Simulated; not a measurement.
# Structural relaxation of twisted Janus MoSSe bilayer, 87.80° (78 atoms)

Wanted: the relaxed structure of twisted Janus MoSSe bilayer, 87.80° (78 atoms) and its electronic structure.

Main program and level: unnamed code; Kohn-Sham DFT, PBE+D4, PAW (set soft_2, large core), plane waves.

## Step 1: The starting structure

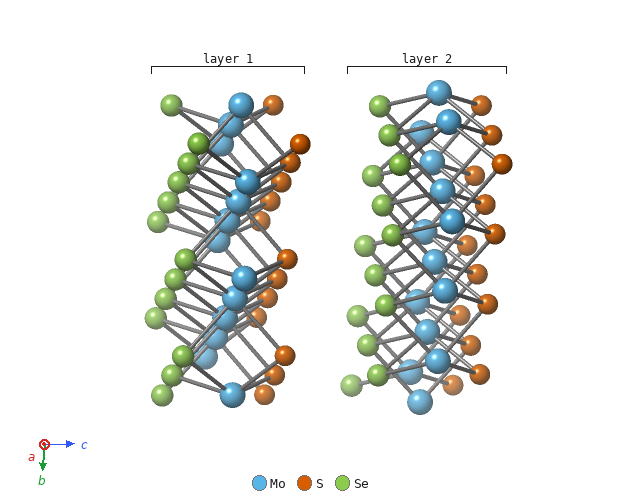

The starting structure, seen from the side, with the c axis across the page (molybdenum blue, sulfur orange, selenium green). Some periodic images of atoms are drawn too.

The cell holds 78 atoms: 26 Mo, 26 S and 26 Se. Its edges and angles: a = 11.610 Å, b = 11.610 Å, c = 21.660 Å, α = 90.0°, β = 90.0°, γ = 120.0°. It derives from MoSeS (Janus MoSSe). Janus MoSSe (a = 3.22 Å) under Janus MoSSe (a = 3.22 Å), bilayer, commensurate cell of 13 unit cells a layer, twist 87.80 deg; facing planes 3.2 Å apart; 12 Å of vacuum; layers as built, displaced by a Gaussian of 0.01 Å. Regions: layer 1, 39 atoms (13 Mo, 13 S and 13 Se); layer 2, 39 atoms (13 Mo, 13 S and 13 Se). Vacuum lies along c.

What the set-up can't give: Sampling is at Γ alone, for a cell whose shortest periodic width is 10 Å.

## Step 2: Single point at the start

A single point comes first, to see the forces before anything moves.

Contents of input.yaml:

```yaml
crystal:
  lattice:
    - [11.6099, 0.0, 0.0]
    - [-5.80495, 10.05447, 0.0]
    - [0.0, 0.0, 21.66]
  atoms:
    - { symbol: Mo, position: [0.1286, 0.17906, 0.35627] }
    - { symbol: S, position: [0.17859, 0.05195, 0.42618] }
    - { symbol: Se, position: [0.17698, 0.05135, 0.27741] }
    - { symbol: Mo, position: [0.20419, 0.4865, 0.35555] }
    [... 68 atom lines left out ...]
    - { symbol: Mo, position: [0.60919, 0.53526, 0.65196] }
    - { symbol: S, position: [0.55823, 0.35387, 0.72383] }
    - { symbol: Se, position: [0.5587, 0.35512, 0.57401] }
    - { symbol: Mo, position: [0.68686, 0.302, 0.65298] }
    - { symbol: S, position: [0.63533, 0.12506, 0.72295] }
    - { symbol: Se, position: [0.6341, 0.12371, 0.57323] }
kpoints:
  mp_grid: { grid: [1, 1, 1] }
hamiltonian:
  xc: pbe
  dispersion: d4
  pseudopotentials: { kind: paw, core: large }
scf:
  occupations: { method: gaussian, width: 0.025 }
output:
  forces: true
  populations: true
  dos:
    method: { smearing: { sigma: 0.15 } }
    de: 0.1
    projected:
      site_lists:
        Mo: [Mo]
        S: [S]
        Se: [Se]
        layer_1: [0, 1, 2, 3, 4, 5, 6, 7, 8, 9, 10, 11, 12, 13, 14, 15, 16, 17, 18, 19, 20, 21, 22, 23, 24, 25, 26, 27, 28, 29, 30, 31, 32, 33, 34, 35, 36, 37, 38]
        layer_2: [39, 40, 41, 42, 43, 44, 45, 46, 47, 48, 49, 50, 51, 52, 53, 54, 55, 56, 57, 58, 59, 60, 61, 62, 63, 64, 65, 66, 67, 68, 69, 70, 71, 72, 73, 74, 75, 76, 77]
  eigenvalues: true
```

On the command line:

```bash
$ dft run input.yaml --threads 4 --pin off --max-ram 8192MiB --backend cpu --events-out ev --progress --plain --runs-dir out
```

Run time: 32 s. Hardware: 4 threads of AMD EPYC 9R14 (Zen 4), shared host; peak memory 3.2 GiB; 2 min of CPU time.

The program notes that potentials were chosen by core size.

The run gave:

```yaml
free_energy: -219435.1098 eV
free_energy_per_atom: -2813.2706 eV/atom
scf_cycles: 16
r_m_s_force_component: 0.2104 eV/Å
longest_force: 0.8509 eV/Å
fermi_energy: 4.643 eV
spacing_of_highest_filled_and_lowest_empty_level: 1.147 eV
spilling_of_the_projection: 0.007486
```

The r.m.s. force component of 0.21 eV/Å sets the starting point.

Length of the force by element:

| element | coordination | atoms | mean length of the force (eV/Å) | spread | least | most |
| --- | --- | --- | --- | --- | --- | --- |
| Mo | all | 26 | 0.454 | 0.198 | 0.119 | 0.851 |
| S | all | 26 | 0.248 | 0.110 | 0.047 | 0.452 |
| Se | all | 26 | 0.265 | 0.100 | 0.0836 | 0.473 |

## Step 3: Relaxation

The atoms are relaxed in the fixed cell, aiming at the force tolerance of the input.

input.yaml, the sections that differ from step 2:

```yaml
output:
  forces: true
relax:
  f_tol: 0.05
  max_steps: 128
# crystal, kpoints, hamiltonian, scf: as in step 2
```

Elapsed: 52 s, on 4 threads; peak memory 3.2 GiB.

The steps of the relaxation:

| step | energy less that of the first step (eV) | largest force component (eV/Å) |
| --- | --- | --- |
| 1 | 0.0000 | 0.8371 |
| 2 | 0.0133 | 0.6353 |
| 3 | -0.2433 | 0.0330 |

Relaxation step 2 was tried and not accepted.

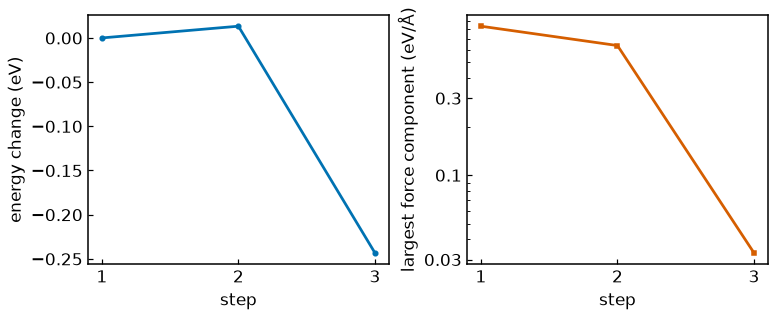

Energy and largest force along the relaxation.

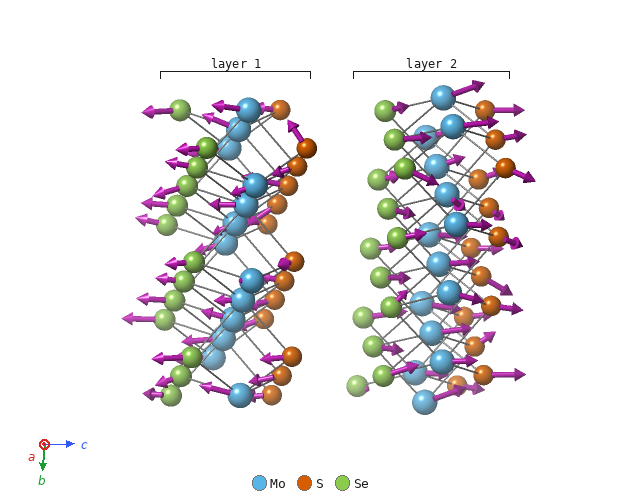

Displacements in the relaxation, exaggerated; the longest in the cell stands for 0.07 Å. Some periodic images of atoms are drawn too.

The atoms that moved most (Å):

| atom | dx | dy | dz | length |
| --- | --- | --- | --- | --- |
| S14 | 0.003 | -0.013 | -0.065 | 0.066 |
| Mo58 | -0.018 | -0.018 | 0.055 | 0.061 |
| Mo49 | 0.001 | -0.006 | 0.059 | 0.059 |
| Se48 | 0.002 | -0.008 | 0.058 | 0.058 |
| Se3 | 0.022 | 0.002 | -0.053 | 0.057 |
| Se39 | -0.005 | -0.002 | -0.056 | 0.056 |
| S50 | 0.010 | -0.001 | 0.055 | 0.056 |
| Mo61 | -0.006 | -0.011 | 0.052 | 0.053 |

The relaxation changed the energy by -3.12 meV/atom, and atoms moved by 0.043 Å r.m.s., 0.066 Å at most.

## Step 4: Local order after relaxation

Bonds before and after, by the cutoffs listed below:

| pair | bonds before | bonds after | mean before (Å) | mean after (Å) | spread before (Å) | spread after (Å) |
| --- | --- | --- | --- | --- | --- | --- |
| Mo-S | 78 | 78 | 2.408 | 2.406 | 0.015 | 0.002 |
| Mo-Se | 78 | 78 | 2.519 | 2.524 | 0.014 | 0.002 |

Normalised to the volume that the atoms fill. Pair distribution functions g(r), in bins of 0.2 Å:

| r (Å) | total | Mo-Mo | Mo-S | Mo-Se | S-S | S-Se | Se-Se |
| --- | --- | --- | --- | --- | --- | --- | --- |
| 2.30 | 0.06 | 0.00 | 0.29 | 0.00 | 0.00 | 0.00 | 0.00 |
| 2.50 | 4.51 | 0.00 | 10.45 | 9.85 | 0.00 | 0.00 | 0.00 |
| 2.70 | 0.00 | 0.00 | 0.00 | 0.00 | 0.00 | 0.00 | 0.00 |
| 2.90 | 0.00 | 0.00 | 0.00 | 0.00 | 0.00 | 0.00 | 0.00 |
| 3.10 | 0.00 | 0.00 | 0.00 | 0.00 | 0.00 | 0.00 | 0.00 |
| 3.30 | 4.53 | 12.10 | 0.00 | 0.00 | 12.10 | 2.23 | 12.10 |
| 3.50 | 0.10 | 0.00 | 0.00 | 0.00 | 0.00 | 0.46 | 0.00 |
| 3.70 | 0.12 | 0.00 | 0.00 | 0.00 | 0.00 | 0.54 | 0.00 |
| 3.90 | 0.02 | 0.00 | 0.00 | 0.00 | 0.00 | 0.10 | 0.00 |
| 4.10 | 1.84 | 0.00 | 3.88 | 3.79 | 0.00 | 0.59 | 0.00 |
| 4.30 | 0.04 | 0.00 | 0.00 | 0.00 | 0.00 | 0.18 | 0.00 |
| 4.50 | 1.44 | 0.00 | 0.00 | 0.00 | 0.00 | 6.47 | 0.00 |
| 4.70 | 0.05 | 0.00 | 0.00 | 0.00 | 0.00 | 0.23 | 0.00 |
| 4.90 | 0.14 | 0.00 | 0.03 | 0.40 | 0.00 | 0.21 | 0.00 |
| 5.10 | 1.33 | 0.00 | 5.08 | 0.48 | 0.00 | 0.43 | 0.00 |
| 5.30 | 1.14 | 0.00 | 0.25 | 4.58 | 0.00 | 0.29 | 0.00 |
| 5.50 | 1.49 | 4.05 | 0.19 | 0.29 | 4.05 | 0.16 | 4.05 |
| 5.70 | 0.23 | 0.00 | 0.35 | 0.25 | 0.00 | 0.45 | 0.00 |
| 5.90 | 0.15 | 0.00 | 0.21 | 0.23 | 0.00 | 0.25 | 0.00 |
| 6.10 | 0.13 | 0.00 | 0.30 | 0.24 | 0.00 | 0.02 | 0.00 |
| 6.30 | 0.17 | 0.00 | 0.14 | 0.26 | 0.00 | 0.36 | 0.00 |
| 6.50 | 1.93 | 3.28 | 0.23 | 0.25 | 3.31 | 3.26 | 3.31 |
| 6.70 | 0.29 | 0.43 | 0.31 | 0.13 | 0.43 | 0.21 | 0.43 |
| 6.90 | 1.41 | 0.34 | 2.76 | 2.91 | 0.40 | 0.07 | 0.41 |
| 7.10 | 0.37 | 0.48 | 0.29 | 0.21 | 0.29 | 0.64 | 0.29 |
| 7.30 | 0.73 | 0.33 | 0.20 | 0.14 | 0.49 | 2.29 | 0.49 |
| 7.50 | 0.49 | 0.43 | 1.21 | 0.24 | 0.40 | 0.17 | 0.34 |
| 7.70 | 0.55 | 0.41 | 0.30 | 1.30 | 0.41 | 0.24 | 0.47 |

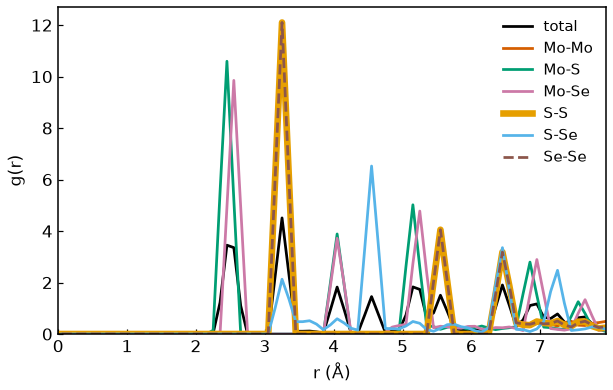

Pair distribution functions, lightly smoothed.

Bonds by pair of elements; cutoffs follow the first minimum of g(r), held within bounds set by covalent radii, and pairs that aren't listed don't count as bonded:

| pair A-B | cutoff (Å) | bonds | mean length (Å) | spread (Å) | shortest (Å) | B about A | A about B |
| --- | --- | --- | --- | --- | --- | --- | --- |
| Mo-S | 3.03 | 78 | 2.41 | 0.002 | 2.40 | 3 | 3 |
| Mo-Se | 3.21 | 78 | 2.52 | 0.002 | 2.52 | 3 | 3 |

How many atoms have how many bonded neighbours:

| element | mean | 3 | 6 |
| --- | --- | --- | --- |
| Mo | 6 | 0 | 26 |
| S | 3 | 26 | 0 |
| Se | 3 | 26 | 0 |

Bond angles, per cent of each kind in bins of 5°:

| angle (°) | S-Mo-Se | Mo-Se-Mo | S-Mo-S | Se-Mo-Se | Mo-S-Mo |
| --- | --- | --- | --- | --- | --- |
| 75–80 | 0.0 | 100.0 | 0.0 | 100.0 | 0.0 |
| 80–85 | 33.3 | 0.0 | 100.0 | 0.0 | 100.0 |
| 85–90 | 0.0 | 0.0 | 0.0 | 0.0 | 0.0 |
| 90–95 | 0.0 | 0.0 | 0.0 | 0.0 | 0.0 |
| 95–100 | 0.0 | 0.0 | 0.0 | 0.0 | 0.0 |
| 100–105 | 0.0 | 0.0 | 0.0 | 0.0 | 0.0 |
| 105–110 | 0.0 | 0.0 | 0.0 | 0.0 | 0.0 |
| 110–115 | 0.0 | 0.0 | 0.0 | 0.0 | 0.0 |
| 115–120 | 0.0 | 0.0 | 0.0 | 0.0 | 0.0 |
| 120–125 | 0.0 | 0.0 | 0.0 | 0.0 | 0.0 |
| 125–130 | 0.0 | 0.0 | 0.0 | 0.0 | 0.0 |
| 130–135 | 0.0 | 0.0 | 0.0 | 0.0 | 0.0 |
| 135–140 | 66.7 | 0.0 | 0.0 | 0.0 | 0.0 |

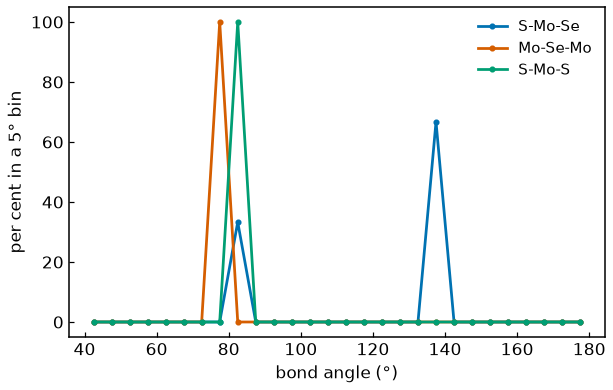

Distributions of the most common bond angles.

Bond angles (no mean is given where the spread exceeds 20°):

| angle | count | mean (°) | spread (°) |
| --- | --- | --- | --- |
| S-Mo-Se | 234 | - | - |
| Mo-Se-Mo | 78 | 79.3 | 0.2 |
| S-Mo-S | 78 | 84 | 0.2 |
| Se-Mo-Se | 78 | 79.3 | 0.1 |
| Mo-S-Mo | 78 | 84 | 0.2 |

First main peaks of g(r), for some of the pairs, lie near 3.23 Å (Mo-Mo), 2.42 Å (Mo-S), 2.52 Å (Mo-Se), 3.23 Å (S-S) and 3.23 Å (Se-Se). By these cutoffs all Mo atoms have 6, all S atoms have 3 and all Se atoms have 3 bonded neighbours.

## Step 5: Single point at the relaxed geometry

One more single point at the end of the walk gives the fuller output and checks the residual forces.

Contents of input.yaml:

```yaml
crystal:
  lattice:
    - [11.6099, 0.0, 0.0]
    - [-5.80495, 10.05447, 0.0]
    - [0.0, 0.0, 21.66]
  atoms:
    - { symbol: Mo, position: [0.12815, 0.17987, 0.35388] }
    - { symbol: S, position: [0.17932, 0.05159, 0.42456] }
    - { symbol: Se, position: [0.17894, 0.0515, 0.27498] }
    - { symbol: Mo, position: [0.20449, 0.48754, 0.35387] }
    [... 68 atom lines left out ...]
    - { symbol: Mo, position: [0.60873, 0.53499, 0.65429] }
    - { symbol: S, position: [0.55782, 0.35526, 0.72468] }
    - { symbol: Se, position: [0.55807, 0.35598, 0.57558] }
    - { symbol: Mo, position: [0.68597, 0.30388, 0.65404] }
    - { symbol: S, position: [0.63443, 0.12447, 0.72475] }
    - { symbol: Se, position: [0.63343, 0.12346, 0.57544] }
kpoints:
  mp_grid: { grid: [1, 1, 1] }
hamiltonian:
  xc: pbe
  dispersion: d4
  pseudopotentials: { kind: paw, core: large }
scf:
  occupations: { method: gaussian, width: 0.025 }
output:
  forces: true
  populations: true
  dos:
    method: { smearing: { sigma: 0.15 } }
    de: 0.1
    projected:
      site_lists:
        Mo: [Mo]
        S: [S]
        Se: [Se]
        layer_1: [0, 1, 2, 3, 4, 5, 6, 7, 8, 9, 10, 11, 12, 13, 14, 15, 16, 17, 18, 19, 20, 21, 22, 23, 24, 25, 26, 27, 28, 29, 30, 31, 32, 33, 34, 35, 36, 37, 38]
        layer_2: [39, 40, 41, 42, 43, 44, 45, 46, 47, 48, 49, 50, 51, 52, 53, 54, 55, 56, 57, 58, 59, 60, 61, 62, 63, 64, 65, 66, 67, 68, 69, 70, 71, 72, 73, 74, 75, 76, 77]
  eigenvalues: true
  write_density: true
  write_potential: true
  volumetric_format: npy
```

The job ended after 34 s (4 threads; peak memory 3.2 GiB).

The program notes that the exchange-correlation potential is rough where the density is thin.

The run gave:

| Property | Result |
| --- | --- |
| free energy | -219435.3530 eV |
| free energy per atom | -2813.2738 eV/atom |
| SCF cycles | 17 |
| r.m.s. force component | 0.00972 eV/Å |
| longest force | 0.03481 eV/Å |
| Fermi energy | 4.625 eV |
| gap (highest filled to lowest empty level) | 1.187 eV |
| spilling of the projection | 0.007487 |

Löwdin charges by element (they lack the spilled electrons, 0.065 e an atom on average):

| element | coordination | atoms | mean charge (e) | spread | least | most |
| --- | --- | --- | --- | --- | --- | --- |
| Mo | all | 26 | 0.307 | 0.0011 | 0.306 | 0.308 |
| S | all | 26 | -0.0675 | 0.003 | -0.0726 | -0.059 |
| Se | all | 26 | -0.0448 | 0.002 | -0.0483 | -0.0384 |

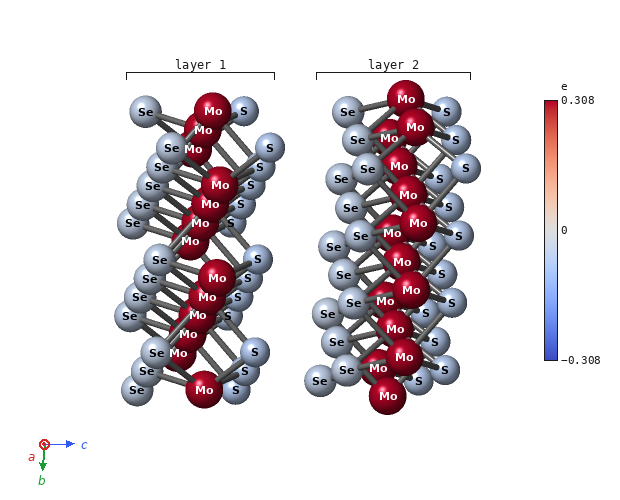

Atoms coloured by Löwdin charge. Some periodic images of atoms are drawn too.

By region:

| region | atoms | mean length of the force (eV/Å) |
| --- | --- | --- |
| layer 1 | 39 | 0.013 |
| layer 2 | 39 | 0.017 |

Density of states as counts of states in windows of 1 eV (from the Fermi level), total and the larger projections:

| from (eV) | to (eV) | total | layer 1 | layer 2 | Mo d | S p | Se p | Se s |
| --- | --- | --- | --- | --- | --- | --- | --- | --- |
| -14 | -13 | 60.4 | 35.0 | 25.4 | 6.7 | 0.8 | 0.8 | 23.1 |
| -13 | -12 | 17.9 | 0.3 | 17.6 | 2.6 | 0.2 | 0.1 | 4.9 |
| -12 | -8 | 0.0 | 0.0 | 0.0 | 0.0 | 0.0 | 0.0 | 0.0 |
| -8 | -7 | 0.3 | 0.3 | 0.0 | 0.1 | 0.1 | 0.1 | 0.0 |
| -7 | -6 | 48.2 | 34.4 | 13.3 | 12.3 | 14.3 | 18.0 | 0.5 |
| -6 | -5 | 48.7 | 23.3 | 24.9 | 15.3 | 17.2 | 12.3 | 1.0 |
| -5 | -4 | 66.7 | 30.9 | 35.1 | 19.6 | 20.9 | 20.5 | 1.6 |
| -4 | -3 | 65.9 | 35.1 | 29.9 | 21.5 | 23.6 | 18.2 | 0.6 |
| -3 | -2 | 75.8 | 34.1 | 40.5 | 23.1 | 20.4 | 28.7 | 0.8 |
| -2 | -1 | 48.9 | 20.9 | 27.3 | 27.5 | 10.9 | 8.4 | 0.4 |
| -1 | 0 | 9.4 | 0.6 | 8.6 | 5.9 | 1.7 | 1.4 | 0.0 |
| 0 | 1 | 25.4 | 22.7 | 1.8 | 16.4 | 2.8 | 4.8 | 0.3 |
| 1 | 2 | 81.3 | 41.4 | 37.1 | 49.8 | 12.9 | 13.4 | 0.8 |

Between -26 and -14 eV lie 26 more states.

The stored curve holds about 468 of the 676 electrons; the rest, give or take the few that broadening carries across the Fermi level, lie in deeper levels below its range.

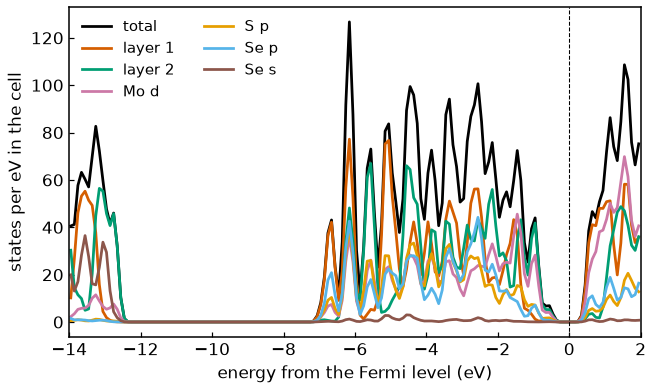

Total and projected density of states, with the broadening of the input.

The levels nearest the highest filled one (over half full), pooled over k-points and spins:

| level less the highest filled one (eV) | occupation |
| --- | --- |
| -0.388 | 2 |
| -0.387 | 2 |
| -0.384 | 2 |
| -0.384 | 2 |
| -0.383 | 2 |
| 0 | 2 |
| 1.19 | 0 |
| 1.19 | 0 |
| 1.20 | 0 |
| 1.20 | 0 |
| 1.20 | 0 |
| 1.21 | 0 |

Planar average of the electrostatic potential energy along the normal, with the Fermi level as zero, after a running mean with a triangular window 4 Å wide at its base:

| height (Å) | potential energy (eV) |
| --- | --- |
| 0.0 | 4.65 |
| 0.9 | 4.53 |
| 1.7 | 4.41 |
| 2.6 | 4.27 |
| 3.5 | 3.70 |
| 4.3 | 0.80 |
| 5.2 | -4.26 |
| 6.1 | -9.71 |
| 6.9 | -12.19 |
| 7.8 | -12.27 |
| 8.7 | -9.20 |
| 9.5 | -4.45 |
| 10.4 | -0.84 |
| 11.1 | -1.58 |
| 12.0 | -5.81 |
| 12.9 | -10.31 |
| 13.7 | -12.06 |
| 14.6 | -10.94 |
| 15.5 | -7.30 |
| 16.3 | -1.95 |
| 17.2 | 2.36 |
| 18.1 | 4.57 |
| 18.9 | 4.97 |
| 19.8 | 4.89 |
| 20.6 | 4.78 |
| 21.5 | 4.67 |

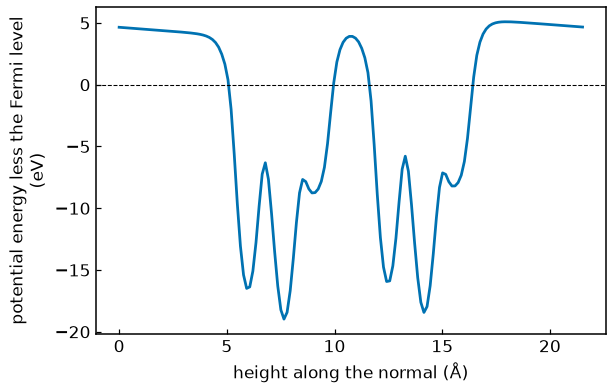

Planar average of the electrostatic potential energy; the dashed line is the Fermi level.

Mean Löwdin charges: Mo +0.31, S -0.07, Se -0.04 e (they miss 0.75 % of the electrons, so they add up to more than the cell's charge). Charges this small depend on the projection, at times even in sign. The largest share in the top eV of filled states is Mo d (63 % of the projected weight), and in the lowest eV of empty states Mo d (67 % of the projected weight). The potential slopes across the vacuum by 0.13 eV/Å: the slab bears a dipole, and with periodic images along the normal there is no flat vacuum level to read.

1 further run on a deliberately doubtful input is not shown.

## Step 6: Outcome

```json
{
 "energy change in the relaxation": "-3.119 meV/atom",
 "r.m.s. displacement": "0.043 Å",
 "largest displacement": "0.066 Å",
 "free energy per atom": "-2813.2738 eV/atom",
 "r.m.s. force component": "0.00972 eV/Å",
 "gap (highest filled to lowest empty level)": "1.187 eV",
 "wall time of the 3 DFT runs": "2 min"
}
```

In words: Relaxation lowers the energy by 3.12 meV/atom and moves atoms by 0.043 Å r.m.s.; the r.m.s. force component goes from 0.21 to 0.0097 eV/Å, and the gap from 1.15 to 1.19 eV. By the final cutoffs no bond was broken or made. From the first step to the last the energy fell by 0.243 eV, and the largest move was 0.07 Å (S14). The Mo-Se bonds go from 2.519 Å (spread 0.014) to 2.524 Å (spread 0.002). Counting bonds as in the table, all Mo atoms have 6, all S atoms have 3 and all Se atoms have 3 bonded neighbours. The highest filled and lowest empty levels differ by 1.19 eV at Γ alone; the mesh holds the band edges only if they fold onto it, so the gap at this level can be narrower or closed, while semilocal functionals tend to narrow gaps against experiment.

Caveats: The slab bears a dipole and has periodic images along its normal, so a spurious field crosses the vacuum.

[Logs are printed without paths, hosts, clocks, repeated set-up lines and the standing remarks that a program may print on its own settings, such as how far it seeks lower states.]

[Hosts, paths, dates, database ids (printed as entryN), source tags and the programs' standing remarks are cut or masked in the printed files.]
